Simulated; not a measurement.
Molecular dynamics, with input and output: AlGaN2 (part 1 of 2)

AlGaN2 (R3m, 4 atoms in the cell), computed with DFT, PBE, plane waves, PAW, no spin polarisation.

The structure was built on a prototype by a generator; it need not be a known phase. The geometry comes from this level: r2SCAN. It belongs to a series of runs on one base structure; here: nve at 1700 K. Figures and captions count atoms from 1; the log counts them from 0 in places.

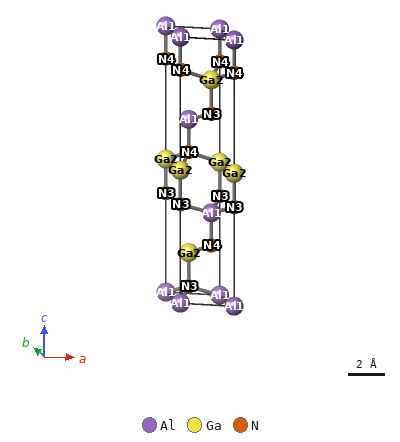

**Figure 1.** The starting structure (ball-and-stick view of the cell 3 times as large as that of the calculation, set on its symmetry axes, seen slightly off an axis; atoms are numbered from 1 in the order of the input). An atom can appear more than once, as a periodic image. Near neighbours in the periodic cell (some may lie outside the picture): Al has 4 N at 1.88 to 1.91 Å; Ga has 4 N at 1.93 to 1.96 Å; N has 3 Al at 1.91 Å and 1 Ga at 1.96 Å; N has 1 Al at 1.88 Å and 3 Ga at 1.93 Å.

**The input**
```yaml
crystal:
  lattice:
    - [1.5677238935, 0.9051258119, 5.1201613484]
    - [-1.5677238935, 0.9051258119, 5.1201613484]
    - [0.0, -1.8102516238, 5.1201613484]
  atoms:
    - { symbol: Al, position: [1.0002576467, 0.0002576467, 0.0002576467] }
    - { symbol: Ga, position: [0.4997971947, 0.4997971947, 0.4997971947] }
    - { symbol: "N", position: [0.37234282, 0.37234282, 0.37234282] }
    - { symbol: "N", position: [0.8776023386, 0.8776023386, 0.8776023386] }
kpoints:
  mp_grid: { grid: [6, 6, 6] }
hamiltonian:
  xc: pbe
scf:
  occupations: { method: fermi_dirac, width: 0.146 }
md:
  ensemble: nve
  temperature: 1700
  timestep: 1.0
  n_steps: 30
  initial_velocities: maxwell_boltzmann
  seed: 6553
```

Run as:
```bash
dft run input.yaml --threads 4 --pin off --max-ram 3686MiB --backend cpu --events-out ev --progress --plain --runs-dir out
```

**What the program printed**
```
Warning: md: disabling space-group detection — thermal motion breaks the input geometry's symmetry, so no spatial operation reduces the k-mesh or symmetrises the density; time reversal is kept, so that k and −k are solved as one point where they differ and the mesh holds both, and exact exchange and, on two spinor components, a DFT+U term hold to it where the run has them: on two components no moment then forms, and a state that bears one, which a typed moment (crystal.atoms[].spin; refused beside efield: under a hybrid functional) reaches, can lie lower, under hf by electronvolts; crystal.symmetry.detect: false (a key that needs symmetry detection or time reversal refuses this as the deck is read) with time_reversal: false beside it drops time reversal too
basis.fft_grid_basis auto: the FFT boxes are laid along the combinations [[1, 0, -1], [0, 1, -1], [0, 0, 1]] of the cell's own vectors, 3.135, 3.135 and 5.431 Å long. The dense box has 24×24×40 points. Along the cell's own vectors, as sized, it would have 40×40×40, 2.78 times as many. Of the 6 symmetry operations that the crystal satisfies within crystal.symmetry.tolerance (time reversal apart; of a slab, those that keep its plane) the dense box along the cell's own vectors carries 6, and the one as laid loses 4 of those. basis.fft_grid_basis: typed keeps the cell's own vectors: state it where this run's energies or levels are differenced outside the engine with another run's, or held beside a run that keeps those vectors.
Engine: dft, aarch64-unknown-linux-gnu
Pseudopotentials: kind: paw
Pseudopotential: Al, paw, valence charge 3, recommended cutoff 420 eV (normal), Al.paw
Pseudopotential: Ga, paw, valence charge 13, recommended cutoff 420 eV (normal), Ga.paw
Pseudopotential: N, paw, valence charge 5, recommended cutoff 420 eV (normal), N.paw
Functional definition: PBE
  parameter kappa = 0.804
  parameter beta = 0.06672455060314922
  exchange = pbe_x(kappa = kappa, mu = beta*pi^2/3)
  correlation = pbe_c(beta = beta)
Crystal: 4 atoms, lattice volume = 43.593 Å³
Basis set: ecut = 420 eV, 845 PW (Γ), FFT grids on a1−a3, a2−a3, a3, exchange–correlation on 48×48×80 points (8 copies of the dense FFT grid, shifted against one another)
Bands: 17, of which v1, the nominal top of the filled ones, is band 13 counted from 1 (12 counted from 0)
Symmetry: 1 space group operations
k-points: 112 of 216 (time reversal used)
Non-local potential: Al, projectors of the file, l = 0: 2, l = 1: 2, l = 2: 1
Non-local potential: Ga, projectors of the file, l = 0: 2, l = 1: 2, l = 2: 3, l = 3: 1
Non-local potential: N, projectors of the file, l = 0: 2, l = 1: 2, l = 2: 1
PAW form: soft (Blöchl's): semilocal exchange-correlation on the pseudo side does not see the compensation charge
PAW one-centre angular grid: Al, 110 points (default); XC on 64 Gauss nodes
PAW one-centre angular grid: Ga, 590 points (default); XC on 64 Gauss nodes
PAW one-centre angular grid: N, 110 points (default); XC on 64 Gauss nodes
Initial density: superposition of atomic densities (neutral atoms: chi_scale 0, normalization atom), corrected by the library's trained network
Initial wavefunctions: pseudopotential atomic-orbital guess
Functional: x = pbe(κ = 0.804, μ = 0.2195149727645171), c = pbe(β = 0.06672455060314922)
SCF iter   1: F=—  HF=-5092.072379 eV  |F-HF|=—  |Δ(HF+E_count)|=         —  Δρ=1.86e-3  dr2=3.70e-3  ethr=1.77e-3  ⟨swp⟩=5.1  Hψ=9219  notcnv=0
preconditioner: auto → none  [insulator: Δε(μ)=2.741 eV  Ē_g=15.662 eV  σ=0.146 eV  W_gap=1.00  n_scr=16 (ndim 8)  ℏωp=28.7 eV  f_vac=0.000  D(μ)=0.00/eV (n_scr^D=0)  ε∞_Penn≈4.4]
SCF iter   2: F=—  HF=-5092.071811 eV  |F-HF|=—  |Δ(HF+E_count)|=   5.68e-4  Δρ=7.30e-4  dr2=5.27e-4  ethr=1.42e-5  ⟨swp⟩=2.2  Hψ=3530  notcnv=0
SCF iter   3: F=—  HF=-5092.071715 eV  |F-HF|=—  |Δ(HF+E_count)|=   9.55e-5  Δρ=2.04e-4  dr2=1.34e-5  ethr=2.03e-6  ⟨swp⟩=2.9  Hψ=3325  notcnv=0
SCF iter   4: F=—  HF=-5092.071804 eV  |F-HF|=—  |Δ(HF+E_count)|=   8.87e-5  Δρ=9.36e-5  dr2=2.68e-6  ethr=5.17e-8  ⟨swp⟩=2.0  Hψ=3348  notcnv=0
SCF iter   5: F=—  HF=-5092.071803 eV  |F-HF|=—  |Δ(HF+E_count)|=   1.14e-6  Δρ=2.98e-5  dr2=1.48e-7  ethr=1.03e-8  ⟨swp⟩=2.0  Hψ=3238  notcnv=0
SCF iter   6: F=—  HF=-5092.071803 eV  |F-HF|=—  |Δ(HF+E_count)|=   9.37e-8  Δρ=5.49e-6  dr2=7.51e-9  ethr=5.70e-10  ⟨swp⟩=2.2  Hψ=3165  notcnv=0
SCF iter   7: F=-5092.071803 eV  HF=-5092.071803 eV  |F-HF|=3.71e-10  |Δ(HF+E_count)|=   5.18e-9  Δρ=9.14e-7  dr2=4.43e-10  ethr=1.54e-11  ⟨swp⟩=4.0  Hψ=6375  notcnv=0
SCF 1 converged in 7 iterations: F = -5092.071803 eV  dr2 = 4.43e-10
  greatest PAW one-centre occupation: 0.995 electrons in one spin orbital (limit 2), on the Ga atom at site 1 (counted from 0), in its partial waves of l = 2
md step     0: t =     0.00 fs  T =  1700.0 K  F+E_penalty+E_count = -5092.07180300 eV  E_kin = 0.659226 eV  conserved = -5091.41257700 eV  (7 SCF iters)
Initial density: handed on by an earlier stage of this run
Initial wavefunctions: those handed on with the density
iter 1 solved again at ethr=9.30e-6 eV; its pass at ethr=3.10e-3 eV (dr2=2.42e-3 eV) is discarded
SCF iter   1: F=—  HF=-5092.064411 eV  |F-HF|=—  |Δ(HF+E_count)|=         —  Δρ=2.41e-3  dr2=2.43e-3  ethr=9.30e-6  ⟨swp⟩=1.2  Hψ=10962  notcnv=0
preconditioner: auto → none  [insulator: Δε(μ)=2.702 eV  Ē_g=15.653 eV  σ=0.146 eV  W_gap=1.00  n_scr=16 (ndim 8)  ℏωp=28.7 eV  f_vac=0.000  D(μ)=0.00/eV (n_scr^D=0)  ε∞_Penn≈4.4]
SCF iter   2: F=—  HF=-5092.063539 eV  |F-HF|=—  |Δ(HF+E_count)|=   8.72e-4  Δρ=8.55e-4  dr2=2.01e-4  ethr=9.30e-6  ⟨swp⟩=2.0  Hψ=2518  notcnv=0
SCF iter   3: F=—  HF=-5092.063513 eV  |F-HF|=—  |Δ(HF+E_count)|=   2.65e-5  Δρ=2.22e-4  dr2=1.55e-5  ethr=7.73e-7  ⟨swp⟩=2.6  Hψ=3115  notcnv=0
SCF iter   4: F=—  HF=-5092.063608 eV  |F-HF|=—  |Δ(HF+E_count)|=   9.55e-5  Δρ=6.77e-5  dr2=2.61e-6  ethr=5.97e-8  ⟨swp⟩=3.0  Hψ=3350  notcnv=0
SCF iter   5: F=—  HF=-5092.063607 eV  |F-HF|=—  |Δ(HF+E_count)|=   1.33e-6  Δρ=1.21e-5  dr2=2.76e-8  ethr=1.00e-8  ⟨swp⟩=2.8  Hψ=3253  notcnv=0
SCF iter   6: F=—  HF=-5092.063607 eV  |F-HF|=—  |Δ(HF+E_count)|=   1.41e-8  Δρ=4.28e-6  dr2=3.76e-9  ethr=1.54e-11  ⟨swp⟩=4.0  Hψ=6728  notcnv=0
SCF iter   7: F=-5092.063607 eV  HF=-5092.063607 eV  |F-HF|=4.18e-11  |Δ(HF+E_count)|=   1.41e-9  Δρ=9.13e-7  dr2=1.35e-10  ethr=1.44e-11  ⟨swp⟩=4.0  Hψ=6696  notcnv=0
SCF 2 converged in 7 iterations: F = -5092.063607 eV  dr2 = 1.35e-10
md step     1: t =     1.00 fs  T =  1678.9 K  F+E_penalty+E_count = -5092.06360711 eV  E_kin = 0.651061 eV  conserved = -5091.41254579 eV  (7 SCF iters)
[... from here on the SCF iterations and repeated set-up lines of each step are left out, up to the last step ...]
SCF 3 converged in 7 iterations: F = -5092.040823 eV  dr2 = 1.60e-10
md step     2: t =     2.00 fs  T =  1620.4 K  F+E_penalty+E_count = -5092.04082258 eV  E_kin = 0.628351 eV  conserved = -5091.41247146 eV  (7 SCF iters)
SCF 4 converged in 7 iterations: F = -5092.004655 eV  dr2 = 1.50e-10
md step     3: t =     3.00 fs  T =  1527.4 K  F+E_penalty+E_count = -5092.00465495 eV  E_kin = 0.592299 eV  conserved = -5091.41235597 eV  (7 SCF iters)
SCF 5 converged in 7 iterations: F = -5091.956988 eV  dr2 = 1.64e-10
md step     4: t =     4.00 fs  T =  1404.9 K  F+E_penalty+E_count = -5091.95698814 eV  E_kin = 0.544786 eV  conserved = -5091.41220183 eV  (7 SCF iters)
SCF 6 converged in 3 iterations: F = -5091.900335 eV  dr2 = 2.26e-9
md step     5: t =     5.00 fs  T =  1259.3 K  F+E_penalty+E_count = -5091.90033460 eV  E_kin = 0.488321 eV  conserved = -5091.41201310 eV  (3 SCF iters)
SCF 7 converged in 3 iterations: F = -5091.837758 eV  dr2 = 2.90e-10
md step     6: t =     6.00 fs  T =  1098.5 K  F+E_penalty+E_count = -5091.83775818 eV  E_kin = 0.425961 eV  conserved = -5091.41179674 eV  (3 SCF iters)
SCF 8 converged in 3 iterations: F = -5091.772752 eV  dr2 = 3.87e-10
md step     7: t =     7.00 fs  T =   931.4 K  F+E_penalty+E_count = -5091.77275161 eV  E_kin = 0.361188 eV  conserved = -5091.41156378 eV  (3 SCF iters)
SCF 9 converged in 2 iterations: F = -5091.709055 eV  dr2 = 3.02e-9
md step     8: t =     8.00 fs  T =   767.8 K  F+E_penalty+E_count = -5091.70905495 eV  E_kin = 0.297726 eV  conserved = -5091.41132940 eV  (2 SCF iters)
SCF 10 converged in 3 iterations: F = -5091.650413 eV  dr2 = 1.57e-10
md step     9: t =     9.00 fs  T =   617.1 K  F+E_penalty+E_count = -5091.65041300 eV  E_kin = 0.239301 eV  conserved = -5091.41111190 eV  (3 SCF iters)
SCF 11 converged in 6 iterations: F = -5091.600287 eV  dr2 = 4.76e-10
md step    10: t =    10.00 fs  T =   488.3 K  F+E_penalty+E_count = -5091.60028687 eV  E_kin = 0.189356 eV  conserved = -5091.41093082 eV  (6 SCF iters)
SCF 12 converged in 3 iterations: F = -5091.561553 eV  dr2 = 5.32e-10
md step    11: t =    11.00 fs  T =   388.8 K  F+E_penalty+E_count = -5091.56155304 eV  E_kin = 0.150750 eV  conserved = -5091.41080325 eV  (3 SCF iters)
SCF 13 converged in 2 iterations: F = -5091.536236 eV  dr2 = 1.76e-9
md step    12: t =    12.00 fs  T =   323.6 K  F+E_penalty+E_count = -5091.53623560 eV  E_kin = 0.125495 eV  conserved = -5091.41074094 eV  (2 SCF iters)
SCF 14 converged in 3 iterations: F = -5091.525321 eV  dr2 = 8.02e-10
md step    13: t =    13.00 fs  T =   295.5 K  F+E_penalty+E_count = -5091.52532082 eV  E_kin = 0.114572 eV  conserved = -5091.41074842 eV  (3 SCF iters)
SCF 15 converged in 2 iterations: F = -5091.528691 eV  dr2 = 2.96e-9
md step    14: t =    14.00 fs  T =   304.0 K  F+E_penalty+E_count = -5091.52869081 eV  E_kin = 0.117869 eV  conserved = -5091.41082158 eV  (2 SCF iters)
SCF 16 converged in 3 iterations: F = -5091.545191 eV  dr2 = 8.01e-10
md step    15: t =    15.00 fs  T =   346.2 K  F+E_penalty+E_count = -5091.54519055 eV  E_kin = 0.134243 eV  conserved = -5091.41094794 eV  (3 SCF iters)
SCF 17 converged in 2 iterations: F = -5091.572815 eV  dr2 = 1.29e-9
md step    16: t =    16.00 fs  T =   417.0 K  F+E_penalty+E_count = -5091.57281467 eV  E_kin = 0.161705 eV  conserved = -5091.41110967 eV  (2 SCF iters)
SCF 18 converged in 2 iterations: F = -5091.608976 eV  dr2 = 2.68e-9
md step    17: t =    17.00 fs  T =   509.8 K  F+E_penalty+E_count = -5091.60897565 eV  E_kin = 0.197688 eV  conserved = -5091.41128758 eV  (2 SCF iters)
SCF 19 converged in 3 iterations: F = -5091.650801 eV  dr2 = 2.50e-10
md step    18: t =    18.00 fs  T =   617.2 K  F+E_penalty+E_count = -5091.65080147 eV  E_kin = 0.239337 eV  conserved = -5091.41146417 eV  (3 SCF iters)
SCF 20 converged in 2 iterations: F = -5091.695411 eV  dr2 = 9.06e-10
md step    19: t =    19.00 fs  T =   731.8 K  F+E_penalty+E_count = -5091.69541104 eV  E_kin = 0.283785 eV  conserved = -5091.41162594 eV  (2 SCF iters)
SCF 21 converged in 6 iterations: F = -5091.740130 eV  dr2 = 1.82e-9
md step    20: t =    20.00 fs  T =   846.8 K  F+E_penalty+E_count = -5091.74012999 eV  E_kin = 0.328365 eV  conserved = -5091.41176494 eV  (6 SCF iters)
SCF 22 converged in 3 iterations: F = -5091.782628 eV  dr2 = 4.05e-10
md step    21: t =    21.00 fs  T =   956.1 K  F+E_penalty+E_count = -5091.78262820 eV  E_kin = 0.370751 eV  conserved = -5091.41187766 eV  (3 SCF iters)
SCF 23 converged in 3 iterations: F = -5091.820981 eV  dr2 = 6.48e-10
md step    22: t =    22.00 fs  T =  1054.8 K  F+E_penalty+E_count = -5091.82098127 eV  E_kin = 0.409017 eV  conserved = -5091.41196424 eV  (3 SCF iters)
SCF 24 converged in 2 iterations: F = -5091.853673 eV  dr2 = 3.59e-9
md step    23: t =    23.00 fs  T =  1138.9 K  F+E_penalty+E_count = -5091.85367286 eV  E_kin = 0.441645 eV  conserved = -5091.41202773 eV  (2 SCF iters)
SCF 25 converged in 3 iterations: F = -5091.879562 eV  dr2 = 1.82e-10
md step    24: t =    24.00 fs  T =  1205.6 K  F+E_penalty+E_count = -5091.87956237 eV  E_kin = 0.467490 eV  conserved = -5091.41207189 eV  (3 SCF iters)
SCF 26 converged in 2 iterations: F = -5091.897842 eV  dr2 = 2.49e-9
md step    25: t =    25.00 fs  T =  1252.6 K  F+E_penalty+E_count = -5091.89784157 eV  E_kin = 0.485742 eV  conserved = -5091.41209932 eV  (2 SCF iters)
SCF 27 converged in 3 iterations: F = -5091.907998 eV  dr2 = 1.40e-10
md step    26: t =    26.00 fs  T =  1278.8 K  F+E_penalty+E_count = -5091.90799775 eV  E_kin = 0.495886 eV  conserved = -5091.41211134 eV  (3 SCF iters)
SCF 28 converged in 2 iterations: F = -5091.909792 eV  dr2 = 1.34e-9
md step    27: t =    27.00 fs  T =  1283.4 K  F+E_penalty+E_count = -5091.90979199 eV  E_kin = 0.497683 eV  conserved = -5091.41210878 eV  (2 SCF iters)
SCF 29 converged in 3 iterations: F = -5091.903253 eV  dr2 = 1.11e-10
md step    28: t =    28.00 fs  T =  1266.6 K  F+E_penalty+E_count = -5091.90325260 eV  E_kin = 0.491161 eV  conserved = -5091.41209128 eV  (3 SCF iters)
SCF 30 converged in 2 iterations: F = -5091.888678 eV  dr2 = 5.44e-10
md step    29: t =    29.00 fs  T =  1229.1 K  F+E_penalty+E_count = -5091.88867757 eV  E_kin = 0.476619 eV  conserved = -5091.41205820 eV  (2 SCF iters)
iter 1 solved again at ethr=9.52e-6 eV; its pass at ethr=3.10e-3 eV (dr2=2.47e-3 eV) is discarded
SCF iter   1: F=—  HF=-5091.867531 eV  |F-HF|=—  |Δ(HF+E_count)|=         —  Δρ=2.32e-3  dr2=2.50e-3  ethr=9.52e-6  ⟨swp⟩=1.9  Hψ=10708  notcnv=0
preconditioner: auto → none  [insulator: Δε(μ)=2.500 eV  Ē_g=15.597 eV  σ=0.146 eV  W_gap=1.00  n_scr=16 (ndim 8)  ℏωp=28.7 eV  f_vac=0.000  D(μ)=0.00/eV (n_scr^D=0)  ε∞_Penn≈4.4]
SCF iter   2: F=—  HF=-5091.866667 eV  |F-HF|=—  |Δ(HF+E_count)|=   8.64e-4  Δρ=9.03e-4  dr2=2.36e-4  ethr=9.52e-6  ⟨swp⟩=2.0  Hψ=2470  notcnv=0
SCF iter   3: F=—  HF=-5091.866626 eV  |F-HF|=—  |Δ(HF+E_count)|=   4.09e-5  Δρ=2.21e-4  dr2=1.31e-5  ethr=9.08e-7  ⟨swp⟩=2.0  Hψ=2482  notcnv=0
SCF iter   4: F=—  HF=-5091.866637 eV  |F-HF|=—  |Δ(HF+E_count)|=   1.09e-5  Δρ=5.97e-5  dr2=2.90e-6  ethr=5.05e-8  ⟨swp⟩=3.0  Hψ=3367  notcnv=0
SCF iter   5: F=—  HF=-5091.866637 eV  |F-HF|=—  |Δ(HF+E_count)|=   4.31e-7  Δρ=1.23e-5  dr2=2.52e-8  ethr=1.11e-8  ⟨swp⟩=2.8  Hψ=3225  notcnv=0
SCF iter   6: F=—  HF=-5091.866637 eV  |F-HF|=—  |Δ(HF+E_count)|=   1.42e-8  Δρ=3.86e-6  dr2=3.13e-9  ethr=1.54e-11  ⟨swp⟩=4.0  Hψ=6735  notcnv=0
SCF iter   7: F=-5091.866637 eV  HF=-5091.866637 eV  |F-HF|=1.36e-11  |Δ(HF+E_count)|=   2.26e-9  Δρ=7.07e-7  dr2=7.12e-11  ethr=1.21e-11  ⟨swp⟩=4.0  Hψ=6678  notcnv=0
SCF 31 converged in 7 iterations: F = -5091.866637 eV  dr2 = 7.12e-11
md step    30: t =    30.00 fs  T =  1172.4 K  F+E_penalty+E_count = -5091.86663749 eV  E_kin = 0.454628 eV  conserved = -5091.41200970 eV  (7 SCF iters)
```

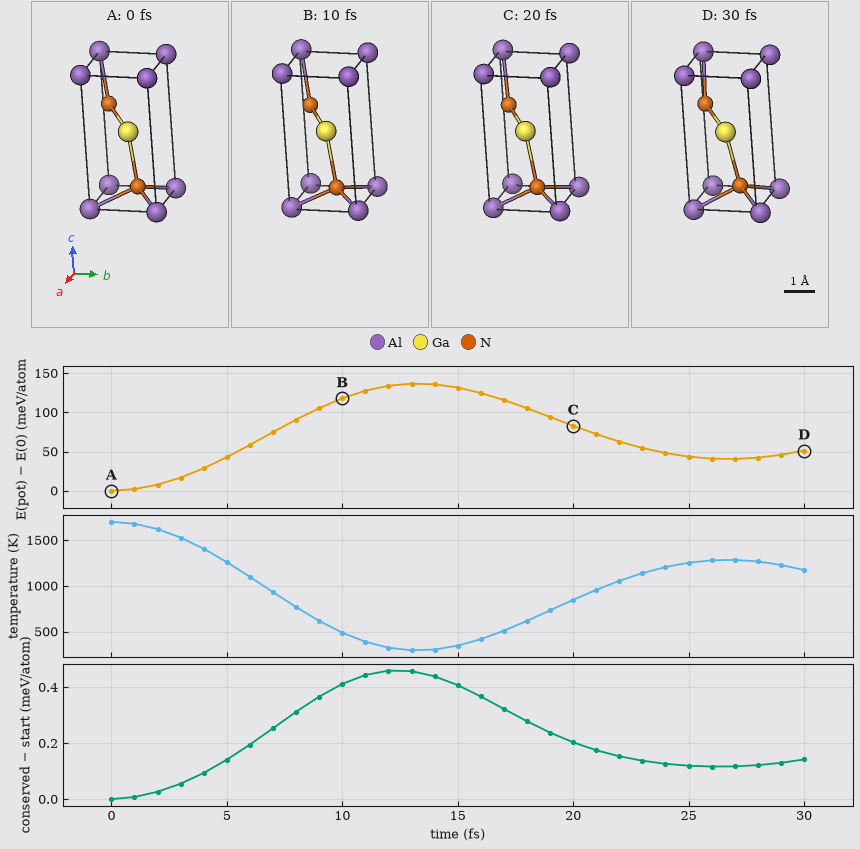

**Figure 2.** Frames of the molecular dynamics (ball-and-stick, reduced simulation cell, seen slightly off an axis) above the curves, on which the letters mark them. The trajectory kept here has 31 frames over 30 fs. The temperature starts at 1700 K, ranges from 295 to 1700 K and averages 957 K over the second half. The potential energy ends 51.3 meV/atom above its first value. The conserved quantity stays within 0.46 meV/atom. With the common drift removed, the root-mean-square displacement is 0.13 Å.

```
SCF converged after 7 iterations
Free energy (F): -5091.866637 eV
Harris-Foulkes:  -5091.866637 eV  (|F-HF|=1.36e-11)
Internal energy: -5091.866623 eV  (E = F + TS)
E sigma→0 (E₀):  -5091.866630 eV
Entropy (-TS):   -0.000015 eV (-0.004 meV/atom)
Fermi energy:    10.007206 eV
--- Per-component energies (eV) ---
  E_band       = 1.267612
  E_kinetic    = 406.727226
  E_local      = -2542.744135  (includes V_loc(G=0)·N_el)
  E_nonlocal   = 529.989322
  E_hartree    = 1155.007153
  E_xc         = -230.669572
  E_vxc        = -242.146354  (∫ρ·V_xc dr)
  E_paw        = -2715.502134  (= ΣΔE_a)
  E_vpaw       = -460.572878  (= ΣTr[D̂ρ^β])
  E_aug_tail   = 0.000072  (compensation charges beyond the density's cutoff)
  E_ewald      = -1694.674555
  E_smearing   = -0.000015  (= −TS)
  E_closure    = 0.000000  (closes the sum)
  Σ components = -5091.866637   (vs F -5091.866637, Δ=0.00e0)
--- Forces (eV/Å), atoms counted from 1 ---
  atom   1  Al     0.71872803     0.42882081     1.82361382
  atom   2  Ga    -0.34365661     0.37781538    -0.67647570
  atom   3  N     -0.51719639     0.22908662    -0.05918074
  atom   4  N      0.14212504    -1.03571923    -1.08796155
  max |Σ_I F_I| component: 4.17e-6 eV/Å
--- MD trajectory: 30 steps, t = 0.0 → 30.0 fs ---
  final state: T = 1172.4 K   F+E_penalty+E_count = -5091.86663749 eV   E_kin = 0.454628 eV
  conserved energy: peak-to-peak 1.836e-3 eV (4.590e-4 eV/atom) over 30.0 fs
```

**File md.tsv**
```
# step	time_fs	lagrangian_ev	e_kin_ev	conserved_ev	temperature_k	n_scf	instantaneous_pressure_gpa	pulay_correction_pressure_gpa	volume_ang3	basis_selection	selection_volumetric_strain	selection_max_deviatoric_strain	pulay_correction_read	pulay_correction_kernel_widenings	a_ang	b_ang	c_ang	alpha_deg	beta_deg	gamma_deg	quantum_kinetic_energy_ev	gyration_radius_ang	target_temperature_k	e_deformation_potential
0	0.000000	-5.0920718030e3	6.5922599455e-1	-5.0914125770e3	1700.0000	7	nan	nan	nan	nan	nan	nan	nan	nan	nan	nan	nan	nan	nan	nan	nan	nan	nan	0.0000000000e0
1	1.000000	-5.0920636071e3	6.5106132455e-1	-5.0914125458e3	1678.9451	7	nan	nan	nan	nan	nan	nan	nan	nan	nan	nan	nan	nan	nan	nan	nan	nan	nan	0.0000000000e0
2	2.000000	-5.0920408226e3	6.2835111965e-1	-5.0914124715e3	1620.3804	7	nan	nan	nan	nan	nan	nan	nan	nan	nan	nan	nan	nan	nan	nan	nan	nan	nan	0.0000000000e0
3	3.000000	-5.0920046549e3	5.9229897178e-1	-5.0914123560e3	1527.4098	7	nan	nan	nan	nan	nan	nan	nan	nan	nan	nan	nan	nan	nan	nan	nan	nan	nan	0.0000000000e0
4	4.000000	-5.0919569881e3	5.4478631162e-1	-5.0914122018e3	1404.8850	7	nan	nan	nan	nan	nan	nan	nan	nan	nan	nan	nan	nan	nan	nan	nan	nan	nan	0.0000000000e0
5	5.000000	-5.0919003346e3	4.8832149980e-1	-5.0914120131e3	1259.2746	3	nan	nan	nan	nan	nan	nan	nan	nan	nan	nan	nan	nan	nan	nan	nan	nan	nan	0.0000000000e0
6	6.000000	-5.0918377582e3	4.2596143380e-1	-5.0914117967e3	1098.4616	3	nan	nan	nan	nan	nan	nan	nan	nan	nan	nan	nan	nan	nan	nan	nan	nan	nan	0.0000000000e0
7	7.000000	-5.0917727516e3	3.6118782412e-1	-5.0914115638e3	931.4246	3	nan	nan	nan	nan	nan	nan	nan	nan	nan	nan	nan	nan	nan	nan	nan	nan	nan	0.0000000000e0
8	8.000000	-5.0917090550e3	2.9772555597e-1	-5.0914113294e3	767.7692	2	nan	nan	nan	nan	nan	nan	nan	nan	nan	nan	nan	nan	nan	nan	nan	nan	nan	0.0000000000e0
9	9.000000	-5.0916504130e3	2.3930109693e-1	-5.0914111119e3	617.1053	3	nan	nan	nan	nan	nan	nan	nan	nan	nan	nan	nan	nan	nan	nan	nan	nan	nan	0.0000000000e0
10	10.000000	-5.0916002869e3	1.8935605037e-1	-5.0914109308e3	488.3079	6	nan	nan	nan	nan	nan	nan	nan	nan	nan	nan	nan	nan	nan	nan	nan	nan	nan	0.0000000000e0
11	11.000000	-5.0915615530e3	1.5074978198e-1	-5.0914108033e3	388.7508	3	nan	nan	nan	nan	nan	nan	nan	nan	nan	nan	nan	nan	nan	nan	nan	nan	nan	0.0000000000e0
12	12.000000	-5.0915362356e3	1.2549466297e-1	-5.0914107409e3	323.6234	2	nan	nan	nan	nan	nan	nan	nan	nan	nan	nan	nan	nan	nan	nan	nan	nan	nan	0.0000000000e0
```

Cost: the PBE dynamics run behind this (4 atoms in its input) took 42 s of wall time on 4 threads of Arm Neoverse V1, with a peak memory of 0.46 GiB. The host was shared, so the time is rough. The program was a development build.
